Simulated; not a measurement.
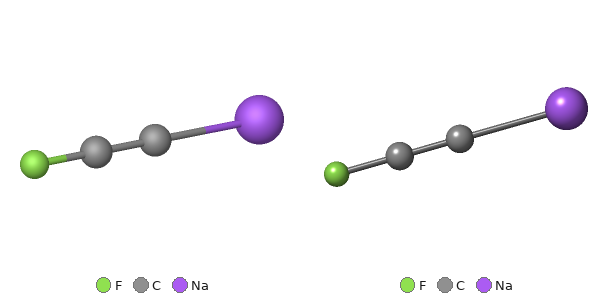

Two views of one molecule.

The computed structure is the end point of a PBE-D4/def2-SVP optimisation. No frequency run is at hand to confirm it as a minimum.

Identify the structure.

It has 4 atoms: 2 carbon, 1 fluorine and 1 sodium (C₂FNa). The point group is C∞v. All atoms lie on one line. Coordination: 2 C linear.

The run behind this (4 atoms in its input) took 6 s of wall time on 2 threads of Arm Neoverse V1. The host was shared, and the program was a development build.
